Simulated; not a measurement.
# C5H16OSiSn (charge +1, doublet): what the fields show

Input

```
crystal:
  periodic: [false, false, false]
  atoms:
    - {symbol: Sn, position_ang: [0.908757, 1.894798, -0.161764]}
    - {symbol: H, position_ang: [0.394561, 2.429119, 1.395909]}
    - {symbol: C, position_ang: [3.016366, 1.539300, -0.506675]}
    - {symbol: H, position_ang: [3.447019, 1.053861, 0.389029]}
    - {symbol: H, position_ang: [3.500286, 2.518389, -0.685566]}
    - {symbol: H, position_ang: [3.111984, 0.889576, -1.396089]}
    - {symbol: C, position_ang: [-0.077123, 2.799969, -1.881885]}
    - {symbol: H, position_ang: [-1.161284, 2.855522, -1.673048]}
    - {symbol: H, position_ang: [0.135021, 2.169075, -2.764234]}
    - {symbol: H, position_ang: [0.355711, 3.812106, -2.002936]}
    - {symbol: O, position_ang: [0.145640, -0.024991, -0.303964]}
    - {symbol: Si, position_ang: [-0.811562, -1.168566, 0.463358]}
    - {symbol: C, position_ang: [0.537716, -2.412885, 1.130423]}
    - {symbol: C, position_ang: [-1.791896, -2.100448, -0.854808]}
    - {symbol: C, position_ang: [-1.821145, -0.487365, 1.880931]}
    - {symbol: H, position_ang: [-0.064026, -3.235304, 1.570006]}
    - {symbol: H, position_ang: [1.135719, -1.887120, 1.898047]}
    - {symbol: H, position_ang: [1.160826, -2.764952, 0.288595]}
    - {symbol: H, position_ang: [-1.130930, -2.472011, -1.661411]}
    - {symbol: H, position_ang: [-2.311470, -2.954672, -0.374334]}
    - {symbol: H, position_ang: [-2.545080, -1.407491, -1.284702]}
    - {symbol: H, position_ang: [-1.191683, 0.022240, 2.637877]}
    - {symbol: H, position_ang: [-2.573464, 0.238937, 1.507758]}
    - {symbol: H, position_ang: [-2.369935, -1.307078, 2.389474]}
basis:
  gaussian: {orbitals: def2-TZVP, initial_orbitals: start.molden}
total_charge: 1
magnetization: {spin_polarized: true, initial_magnetization: 1}
hamiltonian: {xc: pbe0, dispersion: d4}
scf: {omitted_lower_state_checks: [starts]}
output: {orbitals: {seedname: orbitals}}
```

Command:

```sh
dft run in.yaml --threads 2 --pin off --events-out ev --progress --plain --max-ram 32768MiB --backend cuda --devices 0, --max-vram 18GiB
```

Geometry: PBE-D4/def2-SVP; core potentials replace the inner electrons of Sn.

Method: UKS PBE0-D4/def2-TZVP.

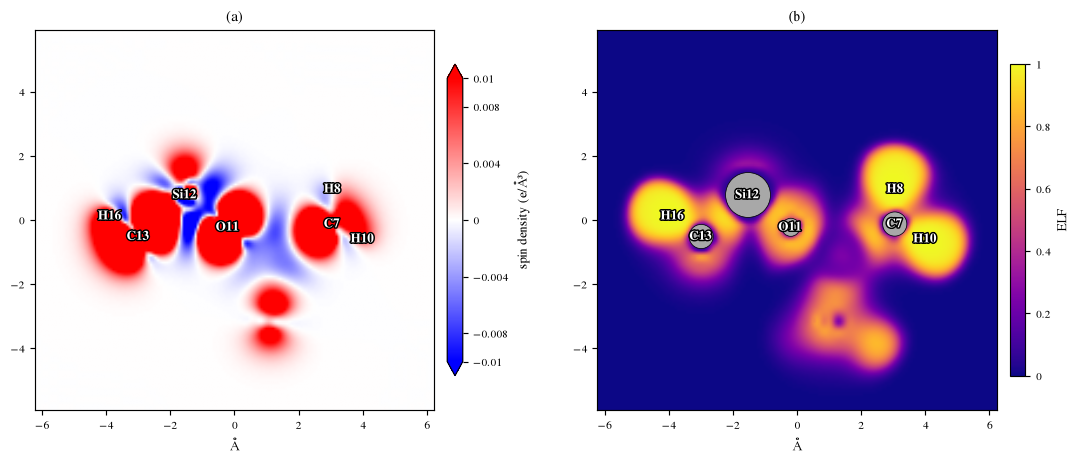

Figure 1. (a) spin density (α minus β); (b) ELF on the plane of atoms Si12, C13 and H16. Grey discs cover the atomic cores in the ELF map.

What do the fields say about this system?

- The plane passes through C, H, O and Si nuclei.
- Si–O (1.68 Å): the ELF peaks at about 0.85 between the atoms; a polar covalent bond.
- C–H (1.11 Å): the ELF climbs to about 1 towards the hydrogen, as it does in any bond to H; an ordinary covalent bond to hydrogen.
- C–Si (1.95 Å): the ELF peaks at about 0.95 between the atoms: a shared electron pair.
- The unpaired spin (1 electron) lies mostly on O11 (about 0.4), C13 (about 0.2), C14 (about 0.1) and C7 (about 0.1), in electrons by Hirshfeld's partition.

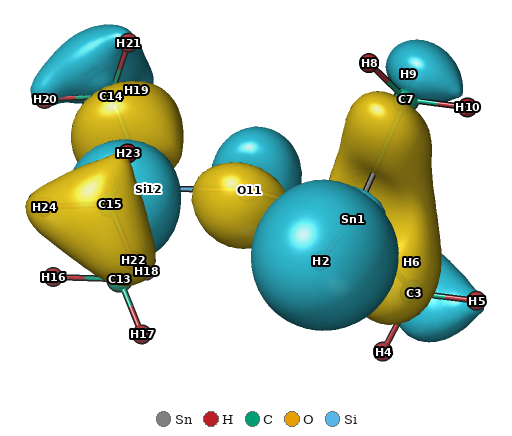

Figure 2. The HOMO−1 (α) at ±0.08 Å⁻³ᐟ² (yellow and cyan are the two phases), seen at a tilt.

What is the character of this orbital?

By Hirshfeld shares it lies mainly on H2 (about 20 %), Sn1 (about 15 %), O11 (about 15 %), C15 (about 10 %), C14 (about 10 %) and Si12 (about 10 %). Its energy is −12.49 eV.

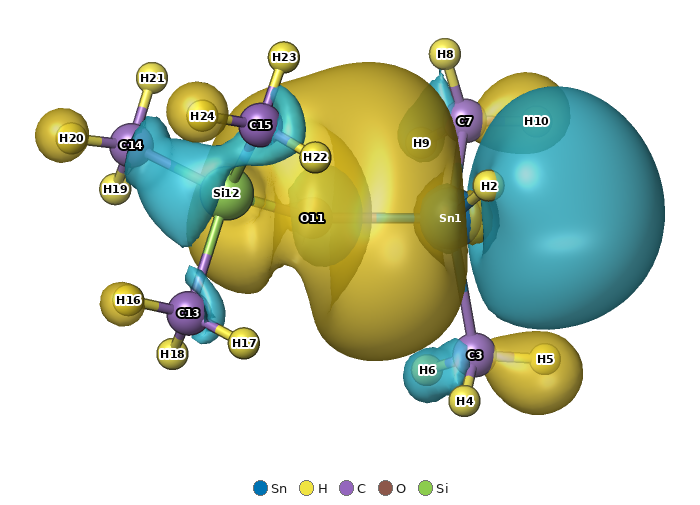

Figure 3. One frontier orbital at ±0.06 Å⁻³ᐟ² (yellow and cyan are the two phases), seen at a tilt.

Which orbital is it: HOMO (α) or LUMO (α)?

The LUMO (α), at −4.13 eV. It lies mainly on Sn1 (about 55 %), O11 (about 10 %) and Si12 (about 10 %).

Cost: the PBE0-D4/def2-TZVP single point behind this (24 atoms in its input) took 39 s of wall time on one NVIDIA H100 GPU, with 2 threads of AMD EPYC 7R13. The host and GPU were shared, and the program was a development build.
